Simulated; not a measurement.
**Geometry relaxation, with input and output: MnSi3 (part 1 of 2)**

System: MnSi3 (8 atoms in the cell).
Method: DFT PBE, scalar-relativistic, plane waves, PAW, spin-polarised.

The structure was made by swapping elements on the sites of another compound; it need not be a known phase. It belongs to a series of runs on one base structure; here: A15 type (Pm-3n, No. 223). Figures and captions count atoms from 1; the log counts them from 0 in places.

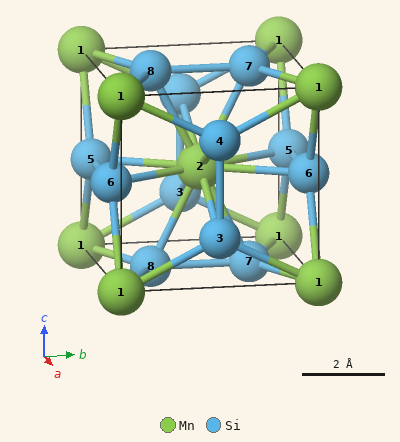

Figure 1. The starting structure (ball-and-stick view of the cell of the calculation, seen slightly off an axis; atoms are numbered from 1 in the order of the input). Near neighbours in the crystal (not all of them lie inside the picture): Mn has 12 Si at 2.75 Å; Si has 4 Mn at 2.75 Å and 2 Si at 2.46 Å.

The input
```yaml
crystal:
  lattice:
    - [4.9267936419, 0.0, 0.0]
    - [0.0, 4.9267936419, 0.0]
    - [0.0, 0.0, 4.9267936419]
  atoms:
    - { symbol: Mn, position: [0.0, 0.0, 0.0], spin: 1.7 }
    - { symbol: Mn, position: [0.5, 0.5, 0.5], spin: 1.7 }
    - { symbol: Si, position: [0.0, 0.5, 0.25] }
    - { symbol: Si, position: [0.0, 0.5, 0.75] }
    - { symbol: Si, position: [0.25, 0.0, 0.5] }
    - { symbol: Si, position: [0.75, 0.0, 0.5] }
    - { symbol: Si, position: [0.5, 0.75, 0.0] }
    - { symbol: Si, position: [0.5, 0.25, 0.0] }
basis:
  ecutwfc: 420
kpoints:
  mp_grid: { grid: [4, 4, 4] }
hamiltonian:
  xc: pbe
scf:
  occupations: { method: gaussian, width: 0.1 }
  lower_state_search: "off"
output:
  forces: true
  stress: true
  eigenvalues: true
  populations: true
magnetization:
  spin_polarized: true
relax:
  adjacent_minimum: "off"
  f_tol: 0.04
  max_steps: 70
  cell: { stress_tol: 0.4 }
```

Run as:
```bash
dft run input.yaml --threads 1 --pin off --max-ram 2560MiB --backend cpu --events-out ev --progress --plain --runs-dir out
```

Output
```
Engine: dft, x86_64-unknown-linux-gnu
Pseudopotentials: kind: paw
Pseudopotential: Mn, paw, valence charge 15, recommended cutoff 420 eV (normal), Mn.paw
Pseudopotential: Si, paw, valence charge 4, recommended cutoff 420 eV (normal), Si.paw
Functional definition: PBE
  parameter kappa = 0.804
  parameter beta = 0.06672455060314922
  exchange = pbe_x(kappa = kappa, mu = beta*pi^2/3)
  correlation = pbe_c(beta = beta)
Crystal: 8 atoms, lattice volume = 119.590 Å³
Basis set: ecut = 420 eV, 2325 PW (Γ), exchange–correlation on 72×72×72 points (8 copies of the dense FFT grid, shifted against one another)
Bands: 37, of which v1, the nominal top of the filled ones, is band 27 counted from 1 (26 counted from 0)
Symmetry: 48 space group operations
Space group: Pm-3n (ITA 223), of the structure as read, at distance tolerance 4.9e-5 Å
Magnetic group: BNS 223.104 (UNI 1606), of the structure as read, at distance tolerance 4.9e-5 Å
k-points: 10 of 64
Non-local potential: Mn, projectors of the file, l = 0: 3, l = 1: 2, l = 2: 3, l = 3: 1
Non-local potential: Si, projectors of the file, l = 0: 2, l = 1: 2, l = 2: 2
PAW form: soft (Blöchl's): semilocal exchange-correlation on the pseudo side does not see the compensation charge
PAW one-centre angular grid: Mn, 590 points (default); XC on 64 Gauss nodes
PAW one-centre angular grid: Si, 110 points (default); XC on 64 Gauss nodes
Initial density: superposition of atomic densities (chi_scale 0.1, normalization cell)
Starting moments: Σ|m| = 3.4 μB on 2 of 8 sites
Initial wavefunctions: pseudopotential atomic-orbital guess
Functional: x = pbe(κ = 0.804, μ = 0.2195149727645171), c = pbe(β = 0.06672455060314922)
SCF iter   1: F=—  HF=-11611.852326 eV  |F-HF|=—  |Δ(HF+E_count)|=         —  Δρ=6.71e-2 (↑4.68e-2 ↓6.71e-2)  dr2=2.22e1  dr2_m=1.88e-1  M=2.468 μB ∫|m|=2.913 μB  β_m=0.30  ethr=3.10e-3  ⟨swp⟩=6.3  Hψ=3151  notcnv=0
preconditioner: auto → Kerker (q_TF=auto, 2.390 Å⁻¹)  [metal: Δε(μ)=0.037 eV  Ē_g=6.166 eV  σ=0.100 eV  W_gap=0.21  n_scr=26 (ndim 8)  ℏωp=20.9 eV  f_vac=0.000  D(μ)=5.38/eV (n_scr^D=56)]
spin=Collinear: Kerker preconditioning applied to the charge; magnetization (m = ρ↑ − ρ↓) channel mixes plain (no charge-response kernel on spin).
SCF iter   2: F=—  HF=-11611.913650 eV  |F-HF|=—  |Δ(HF+E_count)|=   6.13e-2  Δρ=8.50e-2 (↑8.50e-2 ↓4.42e-2)  dr2=1.76e1  dr2_m=5.11e-1  M=1.854 μB ∫|m|=2.721 μB  β_m=0.30  ethr=3.10e-3  ⟨swp⟩=3.0  Hψ=1653  notcnv=0  defer=61
SCF iter   3: F=—  HF=-11610.515648 eV  |F-HF|=—  |Δ(HF+E_count)|=    1.40e0  Δρ=1.70e-2 (↑1.47e-2 ↓1.70e-2)  dr2=1.01e0  dr2_m=1.30e-1  M=1.983 μB ∫|m|=2.743 μB  β_m=0.30  ethr=3.10e-3  ⟨swp⟩=2.8  Hψ=1589  notcnv=0  defer=58
SCF iter   4: F=—  HF=-11610.304532 eV  |F-HF|=—  |Δ(HF+E_count)|=   2.11e-1  Δρ=1.41e-2 (↑7.52e-3 ↓1.41e-2)  dr2=3.61e-1  dr2_m=2.67e-2  M=2.060 μB ∫|m|=2.861 μB  β_m=1.00  ethr=1.88e-3  ⟨swp⟩=2.6  Hψ=1413  notcnv=0  defer=58
SCF iter   5: F=—  HF=-11610.277823 eV  |F-HF|=—  |Δ(HF+E_count)|=   2.67e-2  Δρ=5.08e-3 (↑5.08e-3 ↓1.64e-3)  dr2=4.96e-2  dr2_m=7.35e-3  M=1.845 μB ∫|m|=2.845 μB  β_m=0.30  ethr=6.69e-4  ⟨swp⟩=2.0  Hψ=974  notcnv=0  defer=58
SCF iter   6: F=—  HF=-11610.273397 eV  |F-HF|=—  |Δ(HF+E_count)|=   4.43e-3  Δρ=4.15e-3 (↑2.76e-3 ↓4.15e-3)  dr2=1.80e-3  dr2_m=1.30e-2  M=1.781 μB ∫|m|=2.773 μB  β_m=0.30  ethr=9.18e-5  ⟨swp⟩=1.2  Hψ=821  notcnv=0  defer=58
Mixer restart at iter 6: flushing history
spin-set hold released at iteration 6 (site moments contracting): the magnetisation degrees of freedom join the quasi-Newton model from the next iteration; the mixer history was flushed
SCF iter   7: F=—  HF=-11610.277053 eV  |F-HF|=—  |Δ(HF+E_count)|=   3.66e-3  Δρ=4.69e-3 (↑4.69e-3 ↓3.70e-3)  dr2=2.02e-3  dr2_m=1.92e-2  M=1.710 μB ∫|m|=2.708 μB  β_m=0.30  ethr=3.32e-6  ⟨swp⟩=1.9  Hψ=964  notcnv=0  defer=58
SCF iter   8: F=—  HF=-11610.279548 eV  |F-HF|=—  |Δ(HF+E_count)|=   2.49e-3  Δρ=4.67e-3 (↑3.94e-3 ↓4.67e-3)  dr2=6.47e-4  dr2_m=2.03e-2  M=1.674 μB ∫|m|=2.662 μB  β_m=0.65  ethr=3.32e-6  ⟨swp⟩=1.6  Hψ=799  notcnv=0  defer=58
SCF iter   9: F=—  HF=-11610.286110 eV  |F-HF|=—  |Δ(HF+E_count)|=   6.56e-3  Δρ=5.53e-3 (↑5.53e-3 ↓4.05e-3)  dr2=2.94e-3  dr2_m=2.49e-2  M=1.571 μB ∫|m|=2.550 μB  β_m=0.14  ethr=1.20e-6  ⟨swp⟩=2.0  Hψ=1073  notcnv=0  defer=58
SCF iter  10: F=—  HF=-11610.290204 eV  |F-HF|=—  |Δ(HF+E_count)|=   4.09e-3  Δρ=3.26e-3 (↑2.81e-3 ↓3.26e-3)  dr2=2.28e-4  dr2_m=1.00e-2  M=1.524 μB ∫|m|=2.450 μB  β_m=0.07  ethr=1.20e-6  ⟨swp⟩=2.0  Hψ=1323  notcnv=0  defer=58
SCF iter  11: F=—  HF=-11610.301980 eV  |F-HF|=—  |Δ(HF+E_count)|=   1.18e-2  Δρ=3.65e-3 (↑2.87e-3 ↓3.65e-3)  dr2=8.00e-4  dr2_m=1.16e-2  M=1.310 μB ∫|m|=2.202 μB  β_m=0.29  ethr=4.22e-7  ⟨swp⟩=2.9  Hψ=1360  notcnv=0  defer=58
SCF iter  12: F=—  HF=-11610.313499 eV  |F-HF|=—  |Δ(HF+E_count)|=   1.15e-2  Δρ=1.20e-3 (↑1.20e-3 ↓9.66e-4)  dr2=3.92e-3  dr2_m=6.77e-4  M=0.975 μB ∫|m|=1.635 μB  β_m=0.78  ethr=4.22e-7  ⟨swp⟩=3.4  Hψ=1609  notcnv=0  defer=58
SCF iter  13: F=—  HF=-11610.313703 eV  |F-HF|=—  |Δ(HF+E_count)|=   2.04e-4  Δρ=1.35e-3 (↑1.35e-3 ↓7.79e-4)  dr2=3.83e-4  dr2_m=1.24e-3  M=1.032 μB ∫|m|=1.695 μB  β_m=0.89  ethr=4.22e-7  ⟨swp⟩=2.0  Hψ=1384  notcnv=0  defer=64
SCF iter  14: F=—  HF=-11610.315145 eV  |F-HF|=—  |Δ(HF+E_count)|=   1.44e-3  Δρ=5.92e-4 (↑5.92e-4 ↓3.02e-4)  dr2=8.72e-4  dr2_m=4.57e-5  M=0.938 μB ∫|m|=1.482 μB  β_m=0.95  ethr=4.22e-7  ⟨swp⟩=2.6  Hψ=1314  notcnv=0  defer=64
SCF iter  15: F=—  HF=-11610.315043 eV  |F-HF|=—  |Δ(HF+E_count)|=   1.02e-4  Δρ=4.31e-4 (↑3.02e-4 ↓4.31e-4)  dr2=4.29e-5  dr2_m=1.42e-4  M=0.967 μB ∫|m|=1.535 μB  β_m=0.97  ethr=4.22e-7  ⟨swp⟩=2.1  Hψ=1118  notcnv=0  defer=64
SCF iter  16: F=—  HF=-11610.315164 eV  |F-HF|=—  |Δ(HF+E_count)|=   1.22e-4  Δρ=1.39e-4 (↑1.39e-4 ↓2.10e-5)  dr2=2.35e-5  dr2_m=5.16e-6  M=0.940 μB ∫|m|=1.482 μB  β_m=0.99  ethr=7.94e-8  ⟨swp⟩=2.0  Hψ=1157  notcnv=0  defer=64
SCF iter  17: F=—  HF=-11610.315174 eV  |F-HF|=—  |Δ(HF+E_count)|=   9.23e-6  Δρ=3.23e-5 (↑3.23e-5 ↓6.65e-6)  dr2=1.04e-6  dr2_m=3.36e-7  M=0.937 μB ∫|m|=1.476 μB  β_m=0.97  ethr=4.35e-8  ⟨swp⟩=1.5  Hψ=770  notcnv=0  defer=64
iter 18 did not close the SCF: its close was put off for a magnetic moment that had not settled (scf_convergence_deferred on its scf_iter line)
SCF iter  18: F=-11610.315174 eV  HF=-11610.315174 eV  |F-HF|=1.65e-9  |Δ(HF+E_count)|=   1.02e-7  Δρ=2.25e-6 (↑2.25e-6 ↓2.20e-6)  dr2=5.89e-10  dr2_m=5.25e-9  M=0.936 μB ∫|m|=1.474 μB  β_m=0.99  ethr=1.85e-10  ⟨swp⟩=8.7  Hψ=3388  notcnv=0
iter 19 did not close the SCF: its close was put off until two iterations running show no level that it waits for move by more than its bar (scf_convergence_deferred on its scf_iter line)
SCF iter  19: F=-11610.315174 eV  HF=-11610.315174 eV  |F-HF|=1.46e-11  |Δ(HF+E_count)|=   3.75e-9  Δρ=1.15e-7 (↑8.50e-8 ↓1.15e-7)  dr2=1.53e-11  dr2_m=6.34e-12  M=0.936 μB ∫|m|=1.474 μB  β_m=0.99  ethr=1.09e-12  ⟨swp⟩=1.0  Hψ=2067  notcnv=0
SCF iter  20: F=-11610.315174 eV  HF=-11610.315174 eV  |F-HF|=3.64e-12  |Δ(HF+E_count)|=  2.73e-11  Δρ=4.82e-8 (↑4.82e-8 ↓1.86e-8)  dr2=1.67e-12  dr2_m=1.05e-12  M=0.936 μB ∫|m|=1.474 μB  ethr=1.00e-12  ⟨swp⟩=1.0  Hψ=1514  notcnv=0
SCF 1 converged in 20 iterations: F = -11610.315174 eV  dr2 = 1.67e-12
  greatest PAW one-centre occupation: 1.000 electrons in one spin orbital (limit 2), on the Mn atom at site 1 (counted from 0), in its partial waves of l = 0
relax step   1: F+E_penalty+E_count = -11610.31517379 eV  Δ(F+E_penalty+E_count) = +0.000e0 eV  max|allowed force component| = 5.146e-17 eV/Å  Δτ_max = 0.0000 Å  P = -18.999 GPa  Ω = 119.590 Å³  (20 SCF iters, accepted)
Crystal: 8 atoms, lattice volume = 102.938 Å³
Basis set: ecut = 420 eV, 2007 PW (Γ), exchange–correlation on 72×72×72 points (8 copies of the dense FFT grid, shifted against one another)
Initial density: handed on by an earlier stage of this run
Starting moments: Σ|m| = 3.4 μB on 2 of 8 sites; this step starts from the density that it was given
Initial wavefunctions: those handed on with the density
iter 1 solved again at ethr=1.60e-4 eV; its pass at ethr=3.10e-3 eV (dr2=8.64e-2 eV) is discarded
SCF iter   1: F=—  HF=-11611.757086 eV  |F-HF|=—  |Δ(HF+E_count)|=         —  Δρ=1.25e-2 (↑1.25e-2 ↓8.19e-3)  dr2=8.83e-2  dr2_m=8.04e-2  M=0.747 μB ∫|m|=1.301 μB  β_m=0.30  ethr=1.60e-4  ⟨swp⟩=1.2  Hψ=3849  notcnv=0
preconditioner: auto → Kerker (q_TF=auto, 2.450 Å⁻¹)  [metal: Δε(μ)=0.032 eV  Ē_g=6.939 eV  σ=0.100 eV  W_gap=0.18  n_scr=26 (ndim 8)  ℏωp=22.6 eV  f_vac=0.000  D(μ)=5.95/eV (n_scr^D=56)]
spin=Collinear: Kerker preconditioning applied to the charge; magnetization (m = ρ↑ − ρ↓) channel mixes plain (no charge-response kernel on spin).
SCF iter   2: F=—  HF=-11611.752417 eV  |F-HF|=—  |Δ(HF+E_count)|=   4.67e-3  Δρ=8.01e-3 (↑6.98e-3 ↓8.01e-3)  dr2=6.95e-2  dr2_m=4.25e-2  M=0.755 μB ∫|m|=1.271 μB  β_m=0.59  ethr=1.60e-4  ⟨swp⟩=1.9  Hψ=910  notcnv=0
SCF iter   3: F=—  HF=-11611.755668 eV  |F-HF|=—  |Δ(HF+E_count)|=   3.25e-3  Δρ=1.05e-2 (↑1.05e-2 ↓2.95e-3)  dr2=1.36e-1  dr2_m=1.83e-2  M=0.723 μB ∫|m|=1.168 μB  β_m=0.65  ethr=1.29e-4  ⟨swp⟩=2.1  Hψ=1097  notcnv=0
SCF iter   4: F=—  HF=-11611.743366 eV  |F-HF|=—  |Δ(HF+E_count)|=   1.23e-2  Δρ=9.09e-4 (↑9.09e-4 ↓6.36e-4)  dr2=2.72e-4  dr2_m=5.11e-4  M=0.729 μB ∫|m|=1.090 μB  β_m=0.82  ethr=1.29e-4  ⟨swp⟩=2.3  Hψ=1209  notcnv=0
SCF iter   5: F=—  HF=-11611.743993 eV  |F-HF|=—  |Δ(HF+E_count)|=   6.27e-4  Δρ=7.90e-4 (↑7.90e-4 ↓1.29e-4)  dr2=9.19e-4  dr2_m=1.33e-4  M=0.727 μB ∫|m|=1.041 μB  β_m=0.91  ethr=5.04e-7  ⟨swp⟩=2.0  Hψ=1263  notcnv=0
SCF iter   6: F=—  HF=-11611.743987 eV  |F-HF|=—  |Δ(HF+E_count)|=   6.39e-6  Δρ=1.07e-4 (↑4.56e-5 ↓1.07e-4)  dr2=1.50e-5  dr2_m=2.22e-6  M=0.728 μB ∫|m|=1.020 μB  β_m=0.96  ethr=5.04e-7  ⟨swp⟩=2.0  Hψ=1028  notcnv=0
SCF iter   7: F=—  HF=-11611.743985 eV  |F-HF|=—  |Δ(HF+E_count)|=   2.01e-6  Δρ=2.19e-5 (↑2.19e-5 ↓8.09e-6)  dr2=8.56e-7  dr2_m=5.95e-8  M=0.728 μB ∫|m|=1.017 μB  β_m=0.98  ethr=2.78e-8  ⟨swp⟩=2.1  Hψ=1063  notcnv=0
SCF iter   8: F=-11611.743984 eV  HF=-11611.743985 eV  |F-HF|=4.92e-7  |Δ(HF+E_count)|=   2.14e-8  Δρ=1.27e-5 (↑1.27e-5 ↓9.26e-6)  dr2=5.06e-7  dr2_m=3.92e-9  M=0.728 μB ∫|m|=1.017 μB  ethr=1.48e-9  ⟨swp⟩=4.9  Hψ=2430  notcnv=0
SCF 2 converged in 8 iterations: F = -11611.743984 eV  dr2 = 5.06e-7
relax step   2: F+E_penalty+E_count = -11611.74398425 eV  Δ(F+E_penalty+E_count) = -1.429e0 eV  max|allowed force component| = 1.943e-16 eV/Å  Δτ_max = 0.0000 Å  P = -6.343 GPa  Ω = 102.938 Å³  energy of the carried Pulay correction = +2.864e-3 eV  (8 SCF iters, dr2 threshold 8.00e-7 eV, accepted)
Crystal: 8 atoms, lattice volume = 96.239 Å³
Basis set: ecut = 420 eV, 1863 PW (Γ), exchange–correlation on 72×72×72 points (8 copies of the dense FFT grid, shifted against one another)
iter 1 solved again at ethr=3.25e-5 eV; its pass at ethr=3.10e-3 eV (dr2=1.76e-2 eV) is discarded
SCF iter   1: F=—  HF=-11611.820846 eV  |F-HF|=—  |Δ(HF+E_count)|=         —  Δρ=5.12e-3 (↑5.12e-3 ↓3.07e-3)  dr2=1.86e-2  dr2_m=9.96e-3  M=0.718 μB ∫|m|=0.988 μB  β_m=0.30  ethr=3.25e-5  ⟨swp⟩=1.4  Hψ=3684  notcnv=0
preconditioner: auto → Kerker (q_TF=auto, 2.478 Å⁻¹)  [metal: Δε(μ)=0.034 eV  Ē_g=7.330 eV  σ=0.100 eV  W_gap=0.18  n_scr=26 (ndim 8)  ℏωp=23.3 eV  f_vac=0.000  D(μ)=5.22/eV (n_scr^D=56)]
spin=Collinear: Kerker preconditioning applied to the charge; magnetization (m = ρ↑ − ρ↓) channel mixes plain (no charge-response kernel on spin).
SCF iter   2: F=—  HF=-11611.819369 eV  |F-HF|=—  |Δ(HF+E_count)|=   1.48e-3  Δρ=3.17e-3 (↑2.62e-3 ↓3.17e-3)  dr2=1.40e-2  dr2_m=5.11e-3  M=0.718 μB ∫|m|=0.983 μB  β_m=0.49  ethr=3.25e-5  ⟨swp⟩=1.9  Hψ=836  notcnv=0
SCF iter   3: F=—  HF=-11611.818283 eV  |F-HF|=—  |Δ(HF+E_count)|=   1.09e-3  Δρ=3.08e-3 (↑3.08e-3 ↓1.29e-3)  dr2=8.70e-3  dr2_m=2.10e-3  M=0.717 μB ∫|m|=0.965 μB  β_m=0.65  ethr=2.59e-5  ⟨swp⟩=2.0  Hψ=913  notcnv=0
SCF iter   4: F=—  HF=-11611.816713 eV  |F-HF|=—  |Δ(HF+E_count)|=   1.57e-3  Δρ=2.95e-4 (↑1.33e-4 ↓2.95e-4)  dr2=7.62e-5  dr2_m=2.54e-5  M=0.716 μB ∫|m|=0.943 μB  β_m=0.82  ethr=1.61e-5  ⟨swp⟩=2.0  Hψ=1100  notcnv=0
SCF iter   5: F=—  HF=-11611.816750 eV  |F-HF|=—  |Δ(HF+E_count)|=   3.74e-5  Δρ=2.81e-4 (↑2.81e-4 ↓4.76e-5)  dr2=1.12e-4  dr2_m=1.28e-5  M=0.716 μB ∫|m|=0.933 μB  β_m=0.91  ethr=1.41e-7  ⟨swp⟩=2.2  Hψ=1178  notcnv=0
SCF iter   6: F=—  HF=-11611.816747 eV  |F-HF|=—  |Δ(HF+E_count)|=   3.42e-6  Δρ=8.57e-5 (↑8.57e-5 ↓1.35e-5)  dr2=9.86e-6  dr2_m=1.35e-6  M=0.716 μB ∫|m|=0.930 μB  β_m=0.96  ethr=1.41e-7  ⟨swp⟩=1.5  Hψ=792  notcnv=0
iter 7 did not close the SCF: its close was put off for a magnetic moment that had not settled (scf_convergence_deferred on its scf_iter line)
SCF iter   7: F=-11611.816747 eV  HF=-11611.816747 eV  |F-HF|=1.47e-8  |Δ(HF+E_count)|=   4.31e-8  Δρ=1.09e-5 (↑5.60e-6 ↓1.09e-5)  dr2=2.92e-8  dr2_m=5.62e-8  M=0.716 μB ∫|m|=0.928 μB  β_m=0.91  ethr=1.48e-9  ⟨swp⟩=4.0  Hψ=2912  notcnv=0
SCF iter   8: F=-11611.816747 eV  HF=-11611.816747 eV  |F-HF|=4.07e-8  |Δ(HF+E_count)|=   4.73e-8  Δρ=5.85e-6 (↑5.85e-6 ↓1.24e-6)  dr2=5.09e-8  dr2_m=4.92e-9  M=0.716 μB ∫|m|=0.928 μB  ethr=5.42e-11  ⟨swp⟩=1.2  Hψ=2097  notcnv=0
SCF 3 converged in 8 iterations: F = -11611.816747 eV  dr2 = 5.09e-8
  greatest PAW one-centre occupation: 1.000 electrons in one spin orbital (limit 2), on the Mn atom at site 0 (counted from 0), in its partial waves of l = 0
relax step   3: F+E_penalty+E_count = -11611.81674692 eV  Δ(F+E_penalty+E_count) = -7.276e-2 eV  max|allowed force component| = 2.394e-16 eV/Å  Δτ_max = 0.0000 Å  P = +3.579 GPa  Ω = 96.239 Å³  energy of the carried Pulay correction = +4.141e-3 eV  (8 SCF iters, dr2 threshold 8.00e-7 eV, accepted)
Crystal: 8 atoms, lattice volume = 98.553 Å³
Basis set: ecut = 420 eV, 1935 PW (Γ), exchange–correlation on 72×72×72 points (8 copies of the dense FFT grid, shifted against one another)
iter 1 solved again at ethr=4.26e-6 eV; its pass at ethr=3.10e-3 eV (dr2=2.30e-3 eV) is discarded
SCF iter   1: F=—  HF=-11611.839891 eV  |F-HF|=—  |Δ(HF+E_count)|=         —  Δρ=1.75e-3 (↑1.75e-3 ↓1.07e-3)  dr2=2.46e-3  dr2_m=1.15e-3  M=0.715 μB ∫|m|=0.933 μB  β_m=0.30  ethr=4.26e-6  ⟨swp⟩=1.9  Hψ=3772  notcnv=0
preconditioner: auto → Kerker (q_TF=auto, 2.468 Å⁻¹)  [metal: Δε(μ)=0.024 eV  Ē_g=7.171 eV  σ=0.100 eV  W_gap=0.13  n_scr=26 (ndim 8)  ℏωp=23.1 eV  f_vac=0.000  D(μ)=5.79/eV (n_scr^D=56)]
spin=Collinear: Kerker preconditioning applied to the charge; magnetization (m = ρ↑ − ρ↓) channel mixes plain (no charge-response kernel on spin).
SCF iter   2: F=—  HF=-11611.839706 eV  |F-HF|=—  |Δ(HF+E_count)|=   1.85e-4  Δρ=1.10e-3 (↑8.74e-4 ↓1.10e-3)  dr2=1.93e-3  dr2_m=5.75e-4  M=0.715 μB ∫|m|=0.934 μB  β_m=0.47  ethr=4.26e-6  ⟨swp⟩=1.9  Hψ=799  notcnv=0
SCF iter   3: F=—  HF=-11611.839558 eV  |F-HF|=—  |Δ(HF+E_count)|=   1.48e-4  Δρ=1.06e-3 (↑1.06e-3 ↓4.86e-4)  dr2=1.08e-3  dr2_m=2.68e-4  M=0.716 μB ∫|m|=0.940 μB  β_m=0.65  ethr=3.57e-6  ⟨swp⟩=1.8  Hψ=794  notcnv=0
SCF iter   4: F=—  HF=-11611.839346 eV  |F-HF|=—  |Δ(HF+E_count)|=   2.12e-4  Δρ=1.14e-4 (↑4.93e-5 ↓1.14e-4)  dr2=1.30e-5  dr2_m=3.39e-6  M=0.717 μB ∫|m|=0.948 μB  β_m=0.83  ethr=2.00e-6  ⟨swp⟩=2.1  Hψ=1139  notcnv=0
SCF iter   5: F=—  HF=-11611.839349 eV  |F-HF|=—  |Δ(HF+E_count)|=   3.70e-6  Δρ=1.23e-4 (↑1.23e-4 ↓2.92e-5)  dr2=2.40e-5  dr2_m=2.07e-6  M=0.717 μB ∫|m|=0.952 μB  β_m=0.83  ethr=2.40e-8  ⟨swp⟩=2.4  Hψ=1228  notcnv=0
SCF iter   6: F=—  HF=-11611.839348 eV  |F-HF|=—  |Δ(HF+E_count)|=   9.91e-7  Δρ=2.29e-5 (↑8.22e-6 ↓2.29e-5)  dr2=8.20e-7  dr2_m=5.74e-8  M=0.717 μB ∫|m|=0.953 μB  β_m=0.91  ethr=2.40e-8  ⟨swp⟩=2.1  Hψ=875  notcnv=0
SCF iter   7: F=-11611.839348 eV  HF=-11611.839348 eV  |F-HF|=5.78e-7  |Δ(HF+E_count)|=   9.11e-9  Δρ=1.27e-5 (↑1.19e-5 ↓1.27e-5)  dr2=5.95e-7  dr2_m=4.43e-10  M=0.717 μB ∫|m|=0.954 μB  ethr=1.48e-9  ⟨swp⟩=4.3  Hψ=2367  notcnv=0
SCF 4 converged in 7 iterations: F = -11611.839348 eV  dr2 = 5.95e-7
```

The PBE cell relaxation behind this (8 atoms in its input) took 54 s of wall time on one thread of AMD EPYC 7R43 (Zen 3), with a peak memory of 0.48 GiB. The host was shared, so the time is rough. The program was a development build.
